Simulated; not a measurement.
# SnTe (puckered): band gap by G0W0 on PBE, part 2 of 2

How far does one-shot GW move the PBE gap of SnTe (puckered)?

PBE, then G0W0 on it, plane waves, PAW. Known limits of the many-body steps: finite bands, screening cutoff and k mesh; no spin-orbit coupling in G0W0; screening cutoff under 40 eV in some runs.

So far. Step 2 (Relaxing the structure): The program's warnings for this run: band table not solved further. Step 3 (Bands along the symmetry lines): Over mesh and path the gap is 0.848 eV, from k = (0.400, 0.000, 0.000) to k = (0.000, 0.400, 0.000). The least direct gap found is 0.854 eV, at k = (0.400, 0.000, 0.000). On the 4×4×1 mesh alone the same run gives 1.507 eV, so that mesh misses an edge of PBE: 1.507 − 0.848 = +0.659 eV.

## Step 4: One-shot GW

G0W0 replaces the xc potential by a self-energy built once from the orbitals of the start. Levels are corrected in the window of bands that the input names, at points of the mesh.

This step: G0W0 on PBE, plane waves, PAW; PAW set soft_1.

File input.yaml:

```yaml
crystal:
  lattice:
    - [4.6712448438, 0.0, 0.0]
    - [0.0, 4.5447962522, 0.0]
    - [0.0, 0.0, 29.4]
  atoms:
    - { symbol: Sn, position: [0.0811303308, 0.25, 0.4534961932] }
    - { symbol: Sn, position: [0.5811303308, 0.75, 0.5465038068] }
    - { symbol: Te, position: [0.5288696692, 0.75, 0.447203926] }
    - { symbol: Te, position: [0.0288696692, 0.25, 0.552796074] }
  periodic: [true, true, false]
kpoints:
  mp_grid: { grid: [4, 4, 1] }
hamiltonian:
  xc: pbe
  pseudopotentials: { kind: paw, paw: { folder: soft_1 } }
scf:
  occupations: { method: fixed }
  convergence: { dr2_threshold: 1.0e-10 }
gw:
  n_empty_bands: 830
  ecut_chi: 70.0
  qp_bands: [v2, c2]
  qp_kpoints: band_edges
  screening: { model: contour_deformation }
```

Command:

```sh
dft run input.yaml --threads 3 --pin off --max-ram 92160MiB --backend cuda --events-out ev --progress --plain --runs-dir out --devices 1 --max-vram 13GiB
```

Numbers of over 12 decimals in the logs are rounded to 6 here.

What it wrote:

```text
GPUs: using 1 of 1 available (devices: 1).
[...]
GPU FFT provider: cuFFT
GPU libraries: cuBLAS 13.8.2, cuFFT 12.4.0, cuSOLVER 12.3.4
Crystal: 4 atoms, lattice volume = 624.158 Å³
Basis set: ecut = 420 eV, 12183 PW (Γ)
Bands: 36, of which v1, the nominal top of the filled ones, is band 30 counted from 1 (29 counted from 0)
Symmetry: 4 space group operations
[...]
k-points: 9 of 16 (time reversal used)
[...]
GPU buffer pool allocated for 204800 grid points (all kernels)
[...]
SCF iter  11: F=-26009.612467 eV  HF=-26009.612467 eV  |F-HF|=9.82e-11  |Δ(HF+E_count)|=  7.28e-11  Δρ=2.51e-8  dr2=4.49e-12  ethr=1.00e-12  ⟨swp⟩=20.8  Hψ=1610  notcnv=0
SCF 1 converged in 11 iterations: F = -26009.612467 eV  dr2 = 4.49e-12
[...]
the band table was solved once the SCF had ended and its energy, with any forces and stress, was formed, with the checks that follow a solve (1829 applications of the Hamiltonian). They found nothing against the state; the energy, forces and stress were not computed again (output.eigenvalues in the input reference)
[...]
G₀W₀ screening: q 1/9
[... further progress lines ...]
SCF converged after 11 iterations
Free energy (F): -26009.612467 eV
[...]
Internal energy: -26009.612467 eV  (E = F + TS)
E sigma→0 (E₀):  -26009.612467 eV
Fermi energy:    -4.592206 eV
[...]
--- Band table (eV; the first three rows and the last of 9) ---
  k-point 0: bands = [... 26 lower, -7.0386, -5.9635, -5.9399, -5.1023, -2.8501, -1.5321 (-1.5321°), -0.9848 (-0.9848°), -0.6819 (-0.6819°), ... 2 higher]
  k-point 1: bands = [... 26 lower, -6.4544, -5.7469, -5.2800, -4.9969, -2.8428, -2.4214, -2.1943, -1.4360 (-1.4360°), ... 2 higher]
  k-point 2: bands = [... 26 lower, -5.7901, -5.7901, -4.7580, -4.7580, -3.0855, -3.0855, -2.9465, -2.9465, ... 2 higher]
  k-point 8: bands = [... 26 lower, -7.4439, -7.4439, -5.9875, -5.9875, -1.5827, -1.5827, -0.4034, -0.4034, ... 2 higher]
  ° read free of the cell's end (the report's vacuum.weakly_bound_levels)
--- G₀W₀: contour deformation, 6 samples at zero and on the imaginary axis and 1 off it, 16 q-points, 830 empty bands' worth ---
  eigenvalues of the whole cell's RPA ε∞ on this k-mesh (on a slab, of 1 + 4πα/V) = 1.1897, 5.8554, 6.1074; static W/v taken at q = 0 is 0.384839
  gw.qp_kpoints: band_edges: 6 of 9 stored k-points solved, in 1 pass; an edge of the gap read off the rows below is read off those points alone
    valence top: of the k-points left out ik 7 came nearest to being solved in a further pass, in band 29 (counted from 1, as in the quasiparticle table): it holds the edge there only if its correction is more favourable than any solved in that band by at least 1.165 eV; those differ by 0.121 eV
    conduction bottom: of the k-points left out ik 5 came nearest to being solved in a further pass, in band 32 (counted from 1, as in the quasiparticle table): it holds the edge there only if its correction is more favourable than any solved in that band by at least 1.105 eV; those differ by 0.146 eV
    ik  band        ε_KS         Σx   Σc(E_QP)       V_xc       Z   E_QP_lin       E_QP  E_QP is
     0    29     -5.9399   -14.9905     1.6629   -12.9538  0.6714    -6.3210    -6.3137  root
     0    30     -5.1023   -14.8911     1.3013   -13.2065  0.6909    -5.4931    -5.4854  root
     0    31     -2.8501    -6.1125    -3.2051    -9.4433  0.7139    -2.7237    -2.7244  root
     0    32     -1.5321    -5.8389    -3.6502    -9.5500  0.7127    -1.4712    -1.4711  root
     1    29     -5.2800   -14.6541     1.2350   -13.0306  0.6880    -5.6766    -5.6685  root
     1    30     -4.9969   -14.2522     0.6912   -13.2458  0.6962    -5.3165    -5.3119  root
     1    31     -2.8428    -5.9432    -3.2313    -9.3090  0.7158    -2.7075    -2.7083  root
     1    32     -2.4214    -8.3239    -3.3711   -11.9021  0.7032    -2.2123    -2.2143  root
     2    29     -4.7580   -13.4520     0.3667   -12.7732  0.7014    -5.0744    -5.0700  root
     2    30     -4.7580   -13.4520     0.3667   -12.7732  0.7014    -5.0744    -5.0700  root
     2    31     -3.0855    -8.8371    -2.9505   -11.9552  0.7093    -2.9167    -2.9179  root
     2    32     -3.0855    -8.8371    -2.9505   -11.9552  0.7093    -2.9167    -2.9179  root
     3    29     -5.3367   -14.6105     1.2284   -12.9969  0.6872    -5.7301    -5.7220  root
     3    30     -4.9097   -14.3203     0.6072   -13.4240  0.6973    -5.2025    -5.1987  root
     3    31     -2.8309    -5.9094    -3.2137    -9.2523  0.7161    -2.7009    -2.7017  root
     3    32     -2.3877    -8.4602    -3.3029   -11.9572  0.7029    -2.1919    -2.1937  root
     4    29     -5.4871   -13.6834     0.8641   -12.4650  0.6863    -5.8498    -5.8414  root
     4    30     -4.6303   -14.7894     0.7614   -13.7123  0.6982    -4.9505    -4.9460  root
     4    31     -3.0119    -8.0873    -3.2226   -11.5024  0.7073    -2.8177    -2.8193  root
     4    32     -2.5311    -6.2534    -3.2781    -9.6793  0.7092    -2.3823    -2.3833  root
     6    29     -4.5922   -13.3606     0.1553   -12.9374  0.7047    -4.8631    -4.8601  root
     6    30     -4.5922   -13.3606     0.1553   -12.9374  0.7047    -4.8631    -4.8601  root
     6    31     -3.0143    -9.4383    -2.8346   -12.4414  0.7079    -2.8446    -2.8458  root
     6    32     -3.0143    -9.4383    -2.8346   -12.4414  0.7079    -2.8446    -2.8458  root
```

The job ended after 39 s (1 × NVIDIA H100 80GB HBM3 (shared by 6 runs) with 3 threads of AMD EPYC 7R13 (Zen 3), shared host; peak memory 3.6 GiB).

Numbers from this step:

| Item | Value |
| --- | --- |
| bands summed | 860 |
| plane waves in the screening matrix | 809 |
| q-points in the mesh | 16 |
| G0W0 gap over the corrected points | 1.942 eV |
| k of the valence top | -0.5, 0, 0 |
| k of the conduction bottom | 0, -0.5, 0 |
| starting gap on the mesh | 1.507 eV |
| Z at the valence top | 0.7047 |
| Z at the conduction bottom | 0.7093 |
| least direct G0W0 gap over the corrected points | 2.014 eV |

Over 6 of 9 irreducible mesh points the G0W0 gap is 1.942 eV, from k = (-0.500, 0.000, 0.000) to k = (0.000, -0.500, 0.000). The PBE gap of this run on the mesh is 1.507 eV. The two states that bound the G0W0 gap lie that far apart at the start, so the correction of the gap is 1.942 − 1.507 = +0.435 eV.

Labels follow the order of the start: v1 is the top filled band, c1 the lowest empty one; levels that stay degenerate share a row, the window can cut a multiplet, doubted levels are not marked in this list, bands outside the window were not corrected, and the list may be a part of the corrected levels. The levels before and after the correction (eV, zero at the valence-band top of each column):

```tsv
	conduction bottom	valence top
Kohn-Sham	1.51	0.00
G0W0	1.94	0.00
```

```tsv
	level	occupation	energy (eV)
Kohn-Sham	(0 -0.5 0) v2-v1	2	-0.166
Kohn-Sham	(0 -0.5 0) c1-c2	0	1.507
Kohn-Sham	(-0.5 0 0) v2-v1	2	0.000
Kohn-Sham	(-0.5 0 0) c1-c2	0	1.578
G0W0	(0 -0.5 0) v2-v1	2	-0.210
G0W0	(0 -0.5 0) c1-c2	0	1.942
G0W0	(-0.5 0 0) v2-v1	2	0.000
G0W0	(-0.5 0 0) c1-c2	0	2.014
```

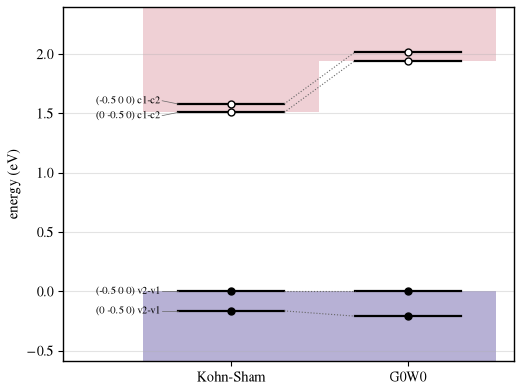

Levels before and after the correction. Shaded: valence and conduction bands. Filled marks are occupied levels, open marks empty ones.

The parts of the quasiparticle energy for the two states that bound the G0W0 gap, in eV on the run's own scale (QP = start + Σx + Σc − Vxc, with Σc at the quasiparticle energy):

```tsv
edge	k	band	start	Σx	Σc	Vxc	Z	QP
valence top	(-0.500, 0.000, 0.000)	29	−4.592	−13.361	0.155	−12.937	0.705	−4.860
conduction bottom	(0.000, -0.500, 0.000)	31	−3.086	−8.837	−2.950	−11.955	0.709	−2.918
```

## Step 5: Spin-orbit coupling in PBE

This run has two-component orbitals with spin-orbit coupling.

This step: DFT, PBE with spin-orbit coupling, plane waves, PAW; PAW set soft_1.

File input.yaml:

```yaml
crystal:
  lattice:
    - [4.6712448438, 0.0, 0.0]
    - [0.0, 4.5447962522, 0.0]
    - [0.0, 0.0, 29.4]
  atoms:
    - { symbol: Sn, position: [0.0811303308, 0.25, 0.4534961932] }
    - { symbol: Sn, position: [0.5811303308, 0.75, 0.5465038068] }
    - { symbol: Te, position: [0.5288696692, 0.75, 0.447203926] }
    - { symbol: Te, position: [0.0288696692, 0.25, 0.552796074] }
  periodic: [true, true, false]
kpoints:
  mp_grid: { grid: [4, 4, 1] }
  band_path:
    path:
      - [0.0, 0.0, 0.0]
      - [0.5, 0.0, 0.0]
      - [0.5, 0.5, 0.0]
      - [0.0, 0.5, 0.0]
      - [0.4, 0.0, 0.0]
      - [0.0, 0.4, 0.0]
    npoints: 1
hamiltonian:
  xc: pbe
  pseudopotentials: { kind: paw_fr, paw: { folder: soft_1 } }
scf:
  occupations: { method: fermi_dirac, width: 0.02 }
  n_extra_bands: 10
magnetization:
  noncollinear: true
  spin_orbit: true
output:
  eigenvalues: true
  forces: true
  stress: true
```

What it wrote:

```text
[...]
GPUs: using 1 of 1 available (devices: 1).
[...]
non-collinear run that drives no moment, with spin-orbit: no starting moment large enough to seed its density (crystal.atoms[].spin), no starting occupations that ask for one, no magnetisation constraint and no magnetic field, so the semilocal B_xc is pinned to zero
[...]
GPU FFT provider: cuFFT
GPU libraries: cuBLAS 13.8.2, cuFFT 12.4.0, cuSOLVER 12.3.4
Crystal: 4 atoms, lattice volume = 624.158 Å³
Basis set: ecut = 420 eV, 12183 PW (Γ), exchange–correlation on 64×64×400 points (8 copies of the dense FFT grid, shifted against one another)
Bands: 70, of which v1, the nominal top of the filled ones, is band 60 counted from 1 (59 counted from 0)
Symmetry: 4 space group operations + 4 with time reversal
[...]
k-points: 9 of 16 (time reversal used)
Projection manifold: j_resolved (fully-relativistic pseudo-atomic orbitals)
[...]
GPU buffer pool allocated for 204800 grid points (all kernels)
[...]
SCF iter   1: F=—  HF=-26019.487430 eV  |F-HF|=—  |Δ(HF+E_count)|=         —  Δρ=7.49e-3  dr2=7.63e-1  dr2_m=0.00e0 (ungated)  ethr=1.28e-3  |M|=0.00e0 ∫|m|=0.00e0 μB  |m|>n=0.0e0 m-floor=0.0e0 τ_xc=0.0e0  β_m=0.30  ⟨swp⟩=2.0  Hψ=4801  notcnv=0
[...]
spin=Noncollinear: Resta preconditioning applied to the charge; magnetization (m_x, m_y, m_z) channels mix plain (no charge-response kernel on spin).
SCF iter   2: F=—  HF=-26019.347114 eV  |F-HF|=—  |Δ(HF+E_count)|=   1.40e-1  Δρ=4.69e-3  dr2=2.13e-1  dr2_m=0.00e0 (ungated)  ethr=1.27e-3  |M|=0.00e0 ∫|m|=0.00e0 μB  |m|>n=0.0e0 m-floor=0.0e0 τ_xc=0.0e0  β_m=0.46  ⟨swp⟩=2.9  Hψ=993  notcnv=0  defer=2
[...]
SCF iter   8: F=-26019.312107 eV  HF=-26019.312107 eV  |F-HF|=1.32e-8  |Δ(HF+E_count)|=   1.27e-7  Δρ=3.29e-6  dr2=7.79e-8  dr2_m=0.00e0 (ungated)  ethr=1.67e-10  |M|=0.00e0 ∫|m|=0.00e0 μB  |m|>n=0.0e0 m-floor=0.0e0 τ_xc=0.0e0  ⟨swp⟩=18.8  Hψ=3813  notcnv=0
SCF 1 converged in 8 iterations: F = -26019.312107 eV  dr2 = 7.79e-8
[...]
SCF converged after 8 iterations
Magnetization: |M| = 0.0000 μB,  M = (+0.0000, +0.0000, +0.0000) μB
Absolute magnetization: 0.0000 μB (∫|m|)
  site 0: m = (+0.0000, +0.0000, +0.0000) μB, |m| = 0.0000 μB  (R = 1.21 Å)
  site 1: m = (+0.0000, +0.0000, +0.0000) μB, |m| = 0.0000 μB  (R = 1.21 Å)
  site 2: m = (+0.0000, +0.0000, +0.0000) μB, |m| = 0.0000 μB  (R = 1.21 Å)
  site 3: m = (+0.0000, +0.0000, +0.0000) μB, |m| = 0.0000 μB  (R = 1.21 Å)
Free energy (F): -26019.312107 eV
[...]
Internal energy: -26019.312107 eV  (E = F + TS)
E sigma→0 (E₀):  -26019.312107 eV
Fermi energy:    -3.886049 eV
[...]
--- Forces (eV/Å), atoms counted from 1 ---
  atom   1  Sn     0.02024881    -0.00000000     0.06551852
  atom   2  Sn     0.02024881    -0.00000000    -0.06551852
  atom   3  Te    -0.02025735     0.00000000     0.00971632
  atom   4  Te    -0.02025735     0.00000000    -0.00971632
  max |Σ_I F_I| component: 1.71e-5 eV/Å
--- 2D stress c σ (N/m, compression-positive) ---
       -0.231204      -0.000000       0.000000
       -0.000000      -0.083908      -0.000000
        0.000000       0.000000       0.000000
  P = ½ c Tr σ = -0.1576 N/m
--- Band table (eV; the first three rows and the last of 9) ---
  k-point 0: bands = [... 56 lower, -5.7055, -5.7055, -5.0119, -5.0119, -2.8724, -2.8724, -1.5386 (-1.5386°), -1.5386 (-1.5386°), ... 6 higher]
  k-point 1: bands = [... 56 lower, -5.2871, -5.1887, -4.9160, -4.8368, -2.9470, -2.9366, -2.4667, -2.3890, ... 6 higher]
  k-point 2: bands = [... 56 lower, -4.8270, -4.8270, -4.6547, -4.6547, -3.2211, -3.2211, -3.1084, -3.1084, ... 6 higher]
  k-point 8: bands = [... 56 lower, -6.0332, -6.0332, -5.9094, -5.9094, -1.6354, -1.6354, -1.5860, -1.5860, ... 6 higher]
  ° read free of the cell's end (the report's vacuum.weakly_bound_levels)
```

Run time: 19 s. Hardware: 1 × NVIDIA H100 80GB HBM3 (shared by 6 runs) with 3 threads; peak memory 1.3 GiB.

This step gave:

| Item | Value |
| --- | --- |
| gap | 0.7407 eV |
| valence top at | k = (0.400, 0.000, 0.000) |
| conduction bottom at | k = (0.000, 0.400, 0.000) |
| least direct gap | 0.7644 eV |
| cell height | 29.40 Å |
| thickness between outer atoms | 3.104 Å |
| ionisation potential (top face) | 4.170 eV |
| electron affinity (top face) | 3.429 eV |

Over mesh and listed points the gap is 0.741 eV, from k = (0.400, 0.000, 0.000) to k = (0.000, 0.400, 0.000). The least direct gap found is 0.764 eV, at k = (0.400, 0.000, 0.000). On the 4×4×1 mesh alone the same run gives 1.348 eV, so that mesh misses an edge of PBE+SOC: 1.348 − 0.741 = +0.607 eV. PBE+SOC against PBE: 0.741 − 0.848 = −0.107 eV, with the same mesh, set of files (read in its fully relativistic form for the spin-orbit run) and cutoff, and both edges at the same k points. The spin-orbit run sees mesh and listed points alone, so its gap is an upper bound: the coupling can move an edge off these points, the more so as this crystal has no centre of inversion, and the change over the zone, its sign included where it is small, is not known.

## Step 6: Side by side

Each gap is the least one over the points named; times are wall times on shared hosts, not benchmarks. A G0W0 time includes the run's own self-consistent start. Runs with listed points see these and the mesh alone, so an edge that moves elsewhere is missed. Rows marked * are further runs, not shown as steps, whose inputs differ from the G0W0 step on the same start in the columns given; solver thresholds can differ too.

```tsv
level	mesh	files, cutoff	bands summed, screening	points	gap (eV)	valence top	conduction bottom	least direct gap (eV)	time
PBE	4×4×1	soft_1 PAW, 420 eV	-	mesh and path	0.848	(0.400, 0.000, 0.000)	(0.000, 0.400, 0.000)	0.854	13 s
PBE+SOC	4×4×1	soft_1 PAW, 420 eV	-	mesh and listed points	0.741	(0.400, 0.000, 0.000)	(0.000, 0.400, 0.000)	0.764	19 s
G0W0@PBE*	4×4×1	soft_1 PAW, 420 eV	361, 38 eV	6 of 9 irreducible mesh points	1.889	(-0.500, 0.000, 0.000)	(0.000, -0.500, 0.000)	1.986	39 s
G0W0@PBE	4×4×1	soft_1 PAW, 420 eV	860, 70 eV	6 of 9 irreducible mesh points	1.942	(-0.500, 0.000, 0.000)	(0.000, -0.500, 0.000)	2.014	39 s
```

## Step 7: Outcome

| Property | Result |
| --- | --- |
| PBE gap over mesh and path | 0.848 eV, from k = (0.400, 0.000, 0.000) to k = (0.000, 0.400, 0.000) |
| G0W0@PBE gap over 6 of 9 irreducible mesh points | 1.942 eV, from k = (-0.500, 0.000, 0.000) to k = (0.000, -0.500, 0.000) |
| PBE+SOC gap over mesh and listed points | 0.741 eV |
| GW settings | 4×4×1 mesh, 830 empty bands, screening to 70 eV, PAW set soft_1 files |
| known limits | finite bands, screening cutoff and k mesh; no spin-orbit coupling in G0W0; screening cutoff under 40 eV in some runs |

Over 6 of 9 irreducible mesh points the G0W0 gap is 1.942 eV, from k = (-0.500, 0.000, 0.000) to k = (0.000, -0.500, 0.000). The PBE gap of this run on the mesh is 1.507 eV. The two states that bound the G0W0 gap lie that far apart at the start, so the correction of the gap is 1.942 − 1.507 = +0.435 eV. The valence state moves by −4.860 − (−4.592) = −0.268 eV and the conduction state by −2.918 − (−3.086) = +0.168 eV, on the run's own scale; with 361 bands the edge states move by +0.019 and +0.401 eV, so the split between the edges depends on the bands and cutoff. Over mesh and path, PBE puts the valence top at k = (0.400, 0.000, 0.000) and conduction bottom at k = (0.000, 0.400, 0.000), where no G0W0 correction was computed. The G0W0 gap over the whole zone is therefore not known from this run; at its settings it can only be equal to or under the 1.942 eV found, and no correction is carried over from another point. For the start itself the gap is 0.848 eV over mesh and path and 1.507 eV on the mesh of the G0W0 run. From 361 bands and 38 eV to 860 bands and 70 eV the gap moves by 1.942 − 1.889 = +0.053 eV; bands and screening cutoff rise together, so their parts are not told apart. Two runs can't test a law of convergence, so the limit is not known. PBE+SOC against PBE: 0.741 − 0.848 = −0.107 eV, with the same mesh, set of files (read in its fully relativistic form for the spin-orbit run) and cutoff, and both edges at the same k points. The spin-orbit run sees mesh and listed points alone, so its gap is an upper bound: the coupling can move an edge off these points, the more so as this crystal has no centre of inversion, and the change over the zone, its sign included where it is small, is not known. What spin-orbit coupling does to the G0W0 levels was not computed, so no sum with the G0W0 gap is formed. The G0W0 runs are scalar-relativistic. No pair of G0W0 runs that differ in the mesh alone is shown (4×4×1 is a supercell whose nearest images lie 18 Å apart), so the error from the mesh is not known here. G0W0 is shown with one set of atomic data (soft_1 PAW), so the error from the files is not known here. A screening cutoff under 40 eV is crude: G0W0@PBE with 361 bands at 38 eV.

[Paths, hosts, dates, memory and timing lines, banners, echoed tables and standing remarks are left out of the program output.]

[Logs are printed without paths, hosts, clocks, repeated set-up lines and the standing remarks that a program may print on its own settings, such as how far it seeks lower states.]

[Runs of the session that timed out or met a known fault of the program may be left out.]

[Cells called generated may have been cut or substituted from an entry of the Crystallography Open Database or the Materials Project.]

[Hosts, paths, dates, database ids (printed as entryN), source tags and the programs' standing remarks are cut or masked in the printed files.]
